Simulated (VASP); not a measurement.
# LaAs: gap against volume and shear

Aim: follow the gap and pressure of LaAs through compression, expansion and shear. All runs use PBEsol. Left out of this account: 1 further run (fields: a reference on another mesh). The start is a cell from a database of measured crystal structures.

Calculated with VASP 6.6.1; PBEsol; plane waves and PAW (La, As).

## 1. The structure

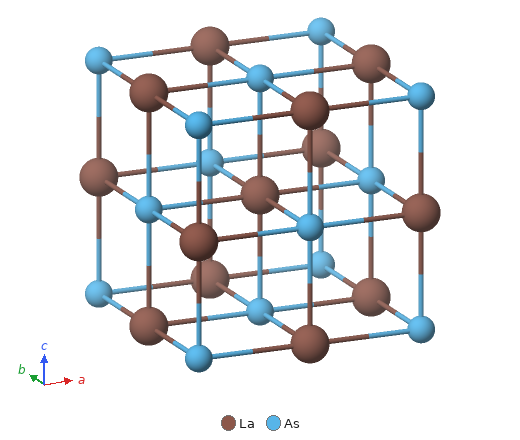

Start, viewed from a free direction; lanthanum brown, arsenic blue. This picture shows the conventional cell, with its axes. Some periodic images of atoms are drawn too.

Coordinates:

```xyz
2
Lattice="0.0000 3.0755 3.0755 3.0755 0.0000 3.0755 3.0755 3.0755 0.0000" Properties=species:S:1:pos:R:3 pbc="T T T"
La    3.0755    3.0755    3.0755
As    0.0000    0.0000    0.0000
```

## 2. Bands, cell as listed

Levels along the symmetry lines show where the bands peak and cross; KPOINTS_OPT computes them in the converged potential. PBEsol restores the gradient expansion of exchange and is tuned for the cells of solids.

File INCAR:

```
SYSTEM = LaAs
PREC = Accurate
ENCUT = 400
EDIFF = 1E-06
NELM = 100
ISMEAR = -1
SIGMA = 0.05
LREAL = .FALSE.
ALGO = Normal
GGA = PS
NBANDS = 20
LASPH = .TRUE.
LORBIT = 11
LWAVE = .FALSE.
LCHARG = .FALSE.
KPAR = 2
```

File POSCAR:

```
LaAs
1.0
    0.0000000000      3.0755000000      3.0755000000
    3.0755000000      0.0000000000      3.0755000000
    3.0755000000      3.0755000000      0.0000000000
La As
1 1
Direct
    0.5000000000      0.5000000000      0.5000000000
    0.0000000000      0.0000000000      0.0000000000
```

File KPOINTS:

```
Automatic mesh
0
Gamma
11 11 11
0 0 0
```

File KPOINTS_OPT:

```
Line mode
16
Line-mode
Reciprocal
  0.00000000   0.00000000   0.00000000 GAMMA
  0.50000000   0.00000000   0.50000000 X

  0.50000000   0.00000000   0.50000000 X
  0.50000000   0.25000000   0.75000000 W

  0.50000000   0.25000000   0.75000000 W
  0.37500000   0.37500000   0.75000000 K

  0.37500000   0.37500000   0.75000000 K
  0.00000000   0.00000000   0.00000000 GAMMA

  0.00000000   0.00000000   0.00000000 GAMMA
  0.50000000   0.50000000   0.50000000 L

  0.50000000   0.50000000   0.50000000 L
  0.62500000   0.25000000   0.62500000 U

  0.62500000   0.25000000   0.62500000 U
  0.50000000   0.25000000   0.75000000 W

  0.50000000   0.25000000   0.75000000 W
  0.50000000   0.50000000   0.50000000 L

  0.50000000   0.50000000   0.50000000 L
  0.37500000   0.37500000   0.75000000 K

  0.62500000   0.25000000   0.62500000 U
  0.50000000   0.00000000   0.50000000 X
```

Potentials, in the order of the species: La and As (PBE family, release 64).

The run is started by

```sh
$ mpirun -np 2 vasp_std
```

The program printed:

```text
[banner, memory and clock lines left out]
running    2 mpi-ranks, on    1 nodes
 distrk:  each k-point on    1 cores,    2 groups
 distr:  one band on    1 cores,    1 groups

 POSCAR found type information on POSCAR LaAs
 POSCAR found :  2 types and       2 ions
|                                                                             |
|               ----> ADVICE to this user running VASP <----                  |
|                                                                             |
|     You enforced a specific xc type in the INCAR file but a different       |
|     [... a line on the potential file left out ...]
|     I HOPE YOU KNOW WHAT YOU ARE DOING!                                     |
|                                                                             |

 LDA part: xc-table for (Slater+PW92), standard interpolation
 POSCAR, INCAR and KPOINTS ok, starting setup
 FFT: planning ... GRIDC
 FFT: planning ... GRID_SOFT
 FFT: planning ... GRID
 WAVECAR not read
 entering main loop
       N       E                     dE             d eps       ncg     rms          rms(c)
DAV:   1     0.109416860814E+03    0.10942E+03   -0.50725E+03  2360   0.846E+02
DAV:   2    -0.151205569331E+00   -0.10957E+03   -0.94085E+02  2376   0.166E+02
DAV:   3    -0.125073497826E+02   -0.12356E+02   -0.11895E+02  2848   0.664E+01
DAV:   4    -0.137397033632E+02   -0.12324E+01   -0.12256E+01  3800   0.151E+01
DAV:   5    -0.137577947480E+02   -0.18091E-01   -0.18080E-01  3132   0.167E+00    0.322E+00
DAV:   6    -0.135473700427E+02    0.21042E+00   -0.32640E-01  3476   0.249E+00    0.192E+00
DAV:   7    -0.135291370100E+02    0.18233E-01   -0.61015E-02  3064   0.115E+00    0.859E-01
DAV:   8    -0.135292626530E+02   -0.12564E-03   -0.15561E-02  3096   0.978E-01    0.180E-01
DAV:   9    -0.135298508092E+02   -0.58816E-03   -0.33979E-03  3652   0.447E-01    0.905E-02
DAV:  10    -0.135298634496E+02   -0.12640E-04   -0.31889E-04  4220   0.916E-02    0.501E-02
DAV:  11    -0.135299505264E+02   -0.87077E-04   -0.42643E-04  3256   0.101E-01    0.114E-02
DAV:  12    -0.135299588197E+02   -0.82933E-05   -0.70730E-05  4028   0.395E-02    0.129E-02
DAV:  13    -0.135299624640E+02   -0.36443E-05   -0.33727E-05  3112   0.285E-02    0.521E-03
DAV:  14    -0.135299623371E+02    0.12683E-06   -0.17861E-06  2412   0.987E-03
   1 F= -.13529962E+02 E0= -.13529160E+02  d E =-.160535E-02
 Start KPOINTS_OPT (optional k-point list driver)
k-point batch [1-56\160]
       N       E                     dE             ncg
DAV:   1     0.153675507515E+04   -0.20377E+05     2352
DAV:   2    -0.428864837177E+04   -0.58254E+04     2396
DAV:   3    -0.496084579413E+04   -0.67220E+03     2920
DAV:   4    -0.502210408794E+04   -0.61258E+02     3644
DAV:   5    -0.502313875487E+04   -0.10347E+01     3212
DAV:   6    -0.502319038233E+04   -0.51627E-01     3516
DAV:   7    -0.502319111775E+04   -0.73543E-03     3216
DAV:   8    -0.502319117881E+04   -0.61058E-04     3008
DAV:   9    -0.502319117953E+04   -0.72219E-06     1744
[...]
k-point batch [113-160\160]
       N       E                     dE             ncg
DAV:   1     0.544267528608E+04   -0.20499E+05     1988
DAV:   2     0.189520013316E+03   -0.52532E+04     2064
DAV:   3    -0.388410775037E+03   -0.57793E+03     2540
DAV:   4    -0.436065201571E+03   -0.47654E+02     3196
DAV:   5    -0.436916936621E+03   -0.85174E+00     2704
DAV:   6    -0.436967517403E+03   -0.50581E-01     3216
DAV:   7    -0.436968339891E+03   -0.82249E-03     2752
DAV:   8    -0.436968397633E+03   -0.57742E-04     2868
DAV:   9    -0.436968398851E+03   -0.12185E-05     1612
DAV:  10    -0.436968398960E+03   -0.10845E-06     1424
```

It took 30 s on 2 MPI ranks of AMD EPYC 9R45, shared host; peak memory 0.4 GiB.

The logs omit lines about the potential files and the build; timing stands in the text.

From OUTCAR (step 2):

```text
ion  position               nearest neighbor table
   1  0.500  0.500  0.500-   2 3.08   2 3.08   2 3.08   2 3.08   2 3.08   2 3.08
   2  0.000  0.000  0.000-   1 3.08   1 3.08   1 3.08   1 3.08   1 3.08   1 3.08

  LATTYP: Found a face centered cubic cell.
 ALAT       =     6.1510000000

 Subroutine GETGRP returns: Found 48 space group operations
 (whereof 48 operations were pure point group operations)

The static configuration has the point symmetry O_h .

 Found     56 irreducible k-points:

   k-points           NKPTS =     56   k-points in BZ     NKDIM =     56   number of bands    NBANDS=     20

   dimension x,y,z NGX =    28 NGY =   28 NGZ =   28
   dimension x,y,z NGXF=    56 NGYF=   56 NGZF=   56

   ENCUT  =  400.0 eV  29.40 Ry    5.42 a.u.   7.09  7.09  7.09*2*pi/ulx,y,z

   NELECT =      16.0000    total number of electrons

 k-points in reciprocal lattice and weights: Automatic mesh
   0.00000000  0.00000000  0.00000000       0.001
   0.09090909  0.00000000  0.00000000       0.006
   0.18181818  0.00000000  0.00000000       0.006
   0.27272727  0.00000000  0.00000000       0.006
   0.36363636  0.00000000  0.00000000       0.006
   0.45454545  0.00000000  0.00000000       0.006
   0.09090909  0.09090909  0.00000000       0.005
   0.18181818  0.09090909  0.00000000       0.018
   0.27272727  0.09090909  0.00000000       0.018
[...]
-0.36363636  0.45454545  0.18181818       0.018
  -0.27272727  0.45454545  0.18181818       0.018

 average (electrostatic) potential at core
       1 -97.5147       2 -46.9860

 E-fermi :   5.8701

 k-point     1 :       0.0000    0.0000    0.0000
  band No.  band energies     occupation
      1     -26.1465      2.00000
      2      -9.7010      2.00000
      3      -9.7010      2.00000
      4      -9.7010      2.00000
      5      -4.0099      2.00000
      6       5.9908      0.16437
      7       5.9908      0.16437
      8       5.9908      0.16437
      9       7.4799      0.00000
     10       7.4799      0.00000
    ...

 k-point     2 :       0.0909    0.0000    0.0000
  band No.  band energies     occupation
    ...
      4      -9.7038      2.00000
      5      -3.9077      2.00000
      6       5.5288      1.99783
      7       5.7228      1.90020
      8       5.7228      1.90020
      9       7.4911      0.00000
     10       7.5945      0.00000
     11       7.5945      0.00000
     12       8.4327      0.00000
     13       8.5113      0.00000
    ...

 k-point     3 :       0.1818    0.0000    0.0000
  band No.  band energies     occupation
    ...
      4      -9.7114      2.00000
      5      -3.6337      2.00000
      6       4.6423      2.00000
      7       5.2026      2.00000
      8       5.2026      2.00000
      9       7.5191      0.00000
     10       7.8665      0.00000
     11       7.8665      0.00000
     12       8.6130      0.00000
     13       8.6427      0.00000
    ...

  Total       -0.4981981     -0.4981981     -0.4981981      0.0000000     -0.0000000     -0.0000000
  in kB      -13.7194096    -13.7194096    -13.7194096      0.0000000     -0.0000000     -0.0000000
  external PRESSURE =     -13.7194096 kB  Pullay stress =       0.0000000 kB

  energy-cutoff  :      400.00
  volume of cell :       58.18
      direct lattice vectors                 reciprocal lattice vectors
     0.000000000  3.075500000  3.075500000    -0.162575191  0.162575191  0.162575191
     3.075500000  0.000000000  3.075500000     0.162575191 -0.162575191  0.162575191
     3.075500000  3.075500000  0.000000000     0.162575191  0.162575191 -0.162575191

 POSITION                                       TOTAL-FORCE (eV/Angst)
 -----------------------------------------------------------------------------------
      3.07550      3.07550      3.07550        -0.000000     -0.000000     -0.000000
      0.00000      0.00000      0.00000         0.000000      0.000000      0.000000
 -----------------------------------------------------------------------------------
    total drift:                                0.000000      0.000000      0.000000

  FREE ENERGIE OF THE ION-ELECTRON SYSTEM (eV)
  ---------------------------------------------------
  free  energy   TOTEN  =       -13.5299623371 eV

  energy  without entropy=      -13.5283569837  energy(sigma->0) =      -13.52915966

 total charge
# of ion       s       p       d       f       tot
--------------------------------------------------
    1        2.032   5.645   0.681   0.127   8.484
    2        1.220   1.606   0.010   0.000   2.836
--------------------------------------------------
tot          3.251   7.251   0.690   0.127  11.320

[... 3 further parts left out ...]
```

Spin-orbit coupling is off here; with elements this heavy it splits and shifts levels by tenths of an eV or more. The PAW data sets were made with PBE, which is usual practice but a small mismatch for other functionals.

Numbers from this step:

| Property | Result |
| --- | --- |
| SCF cycles | 14 |
| electrons | 16 |
| bands | 20 |
| irreducible k-points | 56 |
| symmetry operations | 48 |
| free energy (TOTEN) | -13.53 eV |
| energy at zero smearing | -13.53 eV |
| Fermi energy | 5.870 eV |
| pressure | -1.372 GPa |
| metallic | yes |

The electronic bands at the labelled points (eV, zero at the Fermi level; # counts the bands kept):

```csv
point,#1,#2,#3,#4,#5,#6,#7,#8
Γ,-9.88,0.12,0.12,0.12,1.61,1.61,1.61,2.45
X,-9.51,-1.14,-0.20,-0.18,-0.18,2.71,2.74,2.81
W,-9.16,-1.75,-1.17,-1.17,2.09,2.09,2.77,2.77
K,-9.18,-1.75,-1.20,-0.98,1.25,2.64,2.64,2.79
Γ,-9.88,0.12,0.12,0.12,1.61,1.61,1.61,2.45
L,-8.55,-3.20,-1.72,-1.72,2.30,2.60,2.60,2.86
U,-9.18,-1.75,-1.20,-0.98,1.25,2.64,2.64,2.79
W,-9.16,-1.75,-1.17,-1.17,2.09,2.09,2.77,2.77
L,-8.55,-3.20,-1.72,-1.72,2.30,2.60,2.60,2.86
K,-9.18,-1.75,-1.20,-0.98,1.25,2.64,2.64,2.79
jump to U,-9.18,-1.75,-1.20,-0.98,1.25,2.64,2.64,2.79
X,-9.51,-1.14,-0.20,-0.18,-0.18,2.71,2.74,2.81
```

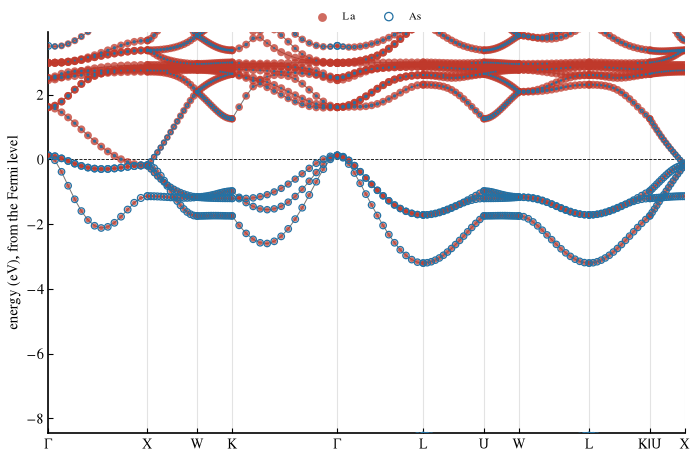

Electronic bands along the path; dots are coloured as in the legend, and their area grows with the weight.

There is no gap at this level.

## 3. Bands, volume times 1.04

The cell is expanded evenly, with fractional positions held.

INCAR is that of step 2.

File POSCAR:

```
LaAs
1.0
    0.0000000000      3.1159717464      3.1159717464
    3.1159717464      0.0000000000      3.1159717464
    3.1159717464      3.1159717464      0.0000000000
La As
1 1
Direct
    0.5000000000      0.5000000000      0.5000000000
    0.0000000000      0.0000000000      0.0000000000
```

KPOINTS is that of step 2.

KPOINTS_OPT is that of step 2.

The run is started by

```sh
$ mpirun -np 2 vasp_std
```

The program printed:

```text
[banner, memory and clock lines left out]
running    2 mpi-ranks, on    1 nodes
 distrk:  each k-point on    1 cores,    2 groups
 distr:  one band on    1 cores,    1 groups

 POSCAR found type information on POSCAR LaAs
 POSCAR found :  2 types and       2 ions
 [... a notice as in an earlier step ...]

 LDA part: xc-table for (Slater+PW92), standard interpolation
 POSCAR, INCAR and KPOINTS ok, starting setup
 FFT: planning ... GRIDC
 FFT: planning ... GRID_SOFT
 FFT: planning ... GRID
 WAVECAR not read
 entering main loop
       N       E                     dE             d eps       ncg     rms          rms(c)
DAV:   1     0.110462066228E+03    0.11046E+03   -0.49767E+03  2324   0.838E+02
DAV:   2    -0.378548602273E+00   -0.11084E+03   -0.95600E+02  2428   0.164E+02
DAV:   3    -0.125950430686E+02   -0.12216E+02   -0.11686E+02  2832   0.647E+01
DAV:   4    -0.137176517519E+02   -0.11226E+01   -0.11165E+01  3756   0.144E+01
DAV:   5    -0.137338205452E+02   -0.16169E-01   -0.16164E-01  3160   0.161E+00    0.312E+00
DAV:   6    -0.135087077990E+02    0.22511E+00   -0.37490E-01  3544   0.264E+00    0.182E+00
DAV:   7    -0.134914635028E+02    0.17244E-01   -0.60211E-02  2988   0.115E+00    0.846E-01
DAV:   8    -0.134919561067E+02   -0.49260E-03   -0.17108E-02  3092   0.101E+00    0.191E-01
DAV:   9    -0.134925683143E+02   -0.61221E-03   -0.33425E-03  3544   0.442E-01    0.868E-02
DAV:  10    -0.134925876005E+02   -0.19286E-04   -0.35354E-04  4352   0.103E-01    0.507E-02
DAV:  11    -0.134926853738E+02   -0.97773E-04   -0.44858E-04  3384   0.945E-02    0.131E-02
DAV:  12    -0.134926908619E+02   -0.54881E-05   -0.57455E-05  3996   0.451E-02    0.137E-02
DAV:  13    -0.134926960615E+02   -0.51996E-05   -0.37763E-05  3136   0.303E-02    0.317E-03
DAV:  14    -0.134926959623E+02    0.99126E-07   -0.25326E-06  2652   0.981E-03
   1 F= -.13492696E+02 E0= -.13491990E+02  d E =-.141165E-02
 Start KPOINTS_OPT (optional k-point list driver)
k-point batch [1-56\160]
       N       E                     dE             ncg
DAV:   1     0.154325983055E+04   -0.20549E+05     2292
DAV:   2    -0.460996931801E+04   -0.61532E+04     2520
DAV:   3    -0.529937015364E+04   -0.68940E+03     2792
DAV:   4    -0.536527148067E+04   -0.65901E+02     3832
DAV:   5    -0.536595351602E+04   -0.68204E+00     3040
DAV:   6    -0.536599306180E+04   -0.39546E-01     3712
DAV:   7    -0.536599364585E+04   -0.58405E-03     3128
DAV:   8    -0.536599370183E+04   -0.55980E-04     3164
DAV:   9    -0.536599370247E+04   -0.64008E-06     1664
[...]
k-point batch [113-160\160]
       N       E                     dE             ncg
DAV:   1     0.479056730411E+04   -0.20515E+05     1984
DAV:   2    -0.494369551664E+03   -0.52849E+04     2144
DAV:   3    -0.107110445788E+04   -0.57673E+03     2416
DAV:   4    -0.112722314767E+04   -0.56119E+02     3280
DAV:   5    -0.112813876875E+04   -0.91562E+00     2640
DAV:   6    -0.112817567061E+04   -0.36902E-01     3228
DAV:   7    -0.112817630431E+04   -0.63370E-03     2636
DAV:   8    -0.112817636613E+04   -0.61819E-04     2736
DAV:   9    -0.112817636677E+04   -0.64251E-06     1520
```

The job ended after 35 s (2 MPI ranks; peak memory 0.39 GiB; 61 s of CPU time).

From OUTCAR (step 3):

```text
  LATTYP: Found a face centered cubic cell.
 ALAT       =     6.2319434928

The static configuration has the point symmetry O_h .

 Found     56 irreducible k-points:

   dimension x,y,z NGX =    30 NGY =   30 NGZ =   30
   dimension x,y,z NGXF=    60 NGYF=   60 NGZF=   60

   ENCUT  =  400.0 eV  29.40 Ry    5.42 a.u.   7.19  7.19  7.19*2*pi/ulx,y,z

   NELECT =      16.0000    total number of electrons

 E-fermi :   5.5562

 k-point     1 :       0.0000    0.0000    0.0000
  band No.  band energies     occupation
      1     -26.6218      2.00000
      2     -10.1726      2.00000
      3     -10.1726      2.00000
      4     -10.1726      2.00000
      5      -4.2552      2.00000
      6       5.6480      0.27507
      7       5.6480      0.27507
      8       5.6480      0.27507
      9       7.1443      0.00000
     10       7.1443      0.00000
    ...

 k-point     2 :       0.0909    0.0000    0.0000
  band No.  band energies     occupation
    ...
      4     -10.1751      2.00000
      5      -4.1644      2.00000
      6       5.1966      1.99850
      7       5.3960      1.92197
      8       5.3960      1.92197
      9       7.1455      0.00000
     10       7.2504      0.00000
     11       7.2504      0.00000
     12       7.9731      0.00000
     13       8.0849      0.00000
    ...

  Total       -1.4120532     -1.4120532     -1.4120532     -0.0000000     -0.0000000      0.0000000
  in kB      -37.3896265    -37.3896265    -37.3896265     -0.0000000     -0.0000000      0.0000000
  external PRESSURE =     -37.3896265 kB  Pullay stress =       0.0000000 kB

  energy-cutoff  :      400.00
  volume of cell :       60.51
      direct lattice vectors                 reciprocal lattice vectors
     0.000000000  3.115971746  3.115971746    -0.160463586  0.160463586  0.160463586
     3.115971746  0.000000000  3.115971746     0.160463586 -0.160463586  0.160463586
     3.115971746  3.115971746  0.000000000     0.160463586  0.160463586 -0.160463586

 POSITION                                       TOTAL-FORCE (eV/Angst)
 -----------------------------------------------------------------------------------
      3.11597      3.11597      3.11597         0.000000      0.000000      0.000000
      0.00000      0.00000      0.00000         0.000000      0.000000      0.000000
 -----------------------------------------------------------------------------------
    total drift:                                0.000000     -0.000000      0.000000

  FREE ENERGIE OF THE ION-ELECTRON SYSTEM (eV)
  ---------------------------------------------------
  free  energy   TOTEN  =       -13.4926959623 eV

  energy  without entropy=      -13.4912843139  energy(sigma->0) =      -13.49199014

 total charge
# of ion       s       p       d       f       tot
--------------------------------------------------
    1        2.029   5.644   0.650   0.124   8.447
    2        1.218   1.589   0.008   0.000   2.815
--------------------------------------------------
tot          3.247   7.232   0.658   0.124  11.262

[... 3 parts as in an earlier step ...]

[... 6 further parts left out ...]
```

This step gave:

- free energy (TOTEN): -13.49 eV
- energy at zero smearing: -13.49 eV
- Fermi energy: 5.556 eV
- pressure: -3.739 GPa

The electronic bands at the labelled points (eV, zero at the Fermi level; # counts the bands kept):

```csv
point,#1,#2,#3,#4,#5,#6,#7,#8
Γ,-9.81,0.09,0.09,0.09,1.59,1.59,1.59,2.31
X,-9.44,-1.21,-0.24,-0.24,-0.13,2.54,2.57,2.63
W,-9.14,-1.71,-1.20,-1.20,2.00,2.00,2.60,2.60
K,-9.15,-1.73,-1.25,-0.98,1.23,2.48,2.48,2.61
Γ,-9.81,0.09,0.09,0.09,1.59,1.59,1.59,2.31
L,-8.61,-3.12,-1.66,-1.66,2.19,2.45,2.45,2.68
U,-9.15,-1.73,-1.25,-0.98,1.23,2.48,2.48,2.61
W,-9.14,-1.71,-1.20,-1.20,2.00,2.00,2.60,2.60
L,-8.61,-3.12,-1.66,-1.66,2.19,2.45,2.45,2.68
K,-9.15,-1.73,-1.25,-0.98,1.23,2.48,2.48,2.61
jump to U,-9.15,-1.73,-1.25,-0.98,1.23,2.48,2.48,2.61
X,-9.44,-1.21,-0.24,-0.24,-0.13,2.54,2.57,2.63
```

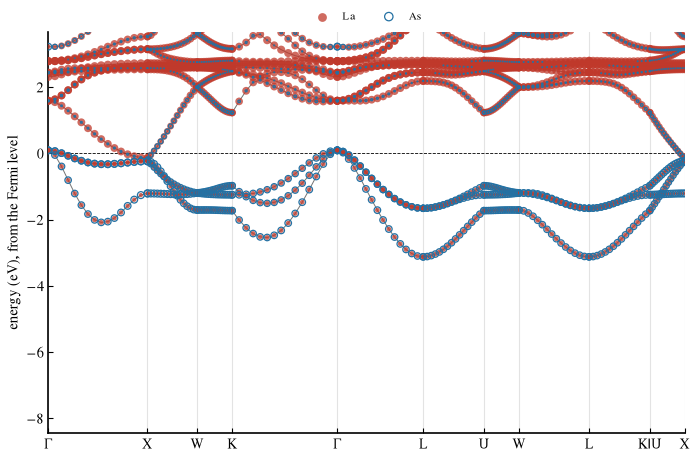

Electronic bands along the path; dots are coloured as in the legend, and their area grows with the weight.

There is no gap at this level. The pressure is -3.74 GPa.

[end of part 1 of 4]

[Lines on the potential files, build, host, timing and source positions are cut from VASP's logs without a mark.]

[Logs are printed without paths, hosts, clocks, repeated set-up lines and the standing remarks that a program may print on its own settings, such as how far it seeks lower states.]

[Hosts, paths, dates, database ids (printed as entryN), source tags and the programs' standing remarks are cut or masked in the printed files.]

[A measured line is paired with the nearest computed mode of its activity, which favours agreement.]

[In band tables of VASP the shares of atoms and orbitals are scaled to a sum of 1 inside the atoms' spheres.]
